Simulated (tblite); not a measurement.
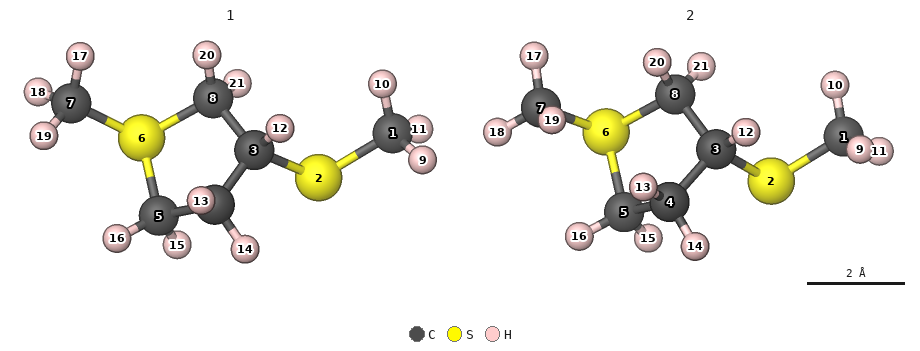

Two geometries of C6H13S2 (charge +1), drawn at one scale. One is the start of a relaxation, the other its converged end. The picture is a ball-and-stick view, seen at a tilt.

These are results of GFN2-xTB geometry optimisation, gas phase in tblite 0.8.0, not measurements. 

> Which of the two is the end point?

Structure 2 is the relaxed one. After 123 geometry steps the energy has fallen by 111.9 kJ/mol. The atom that moves furthest after the best rigid fit is H19 (1.15 Å). By element the largest moves are H 1.15 Å, S 0.35 Å, C 0.29 Å. Some distances before and after: C5–S6 1.757 → 1.829 Å, S6–C7 1.764 → 1.813 Å, C3–C4 1.486 → 1.523 Å, C3–H12 1.127 → 1.090 Å. Among the angles between lasting bonds that change: C5–S6–C7 114.1° → 100.7°, C1–S2–C3 112.0° → 100.3°, S6–C8–H20 115.2° → 108.5°. Groups turn about S6–C7 by about 55°, C1–S2 by about 30°, C3–C4 by about 20°. The run took 1.7 s on 1 thread of Arm Neoverse N1, on a shared host.
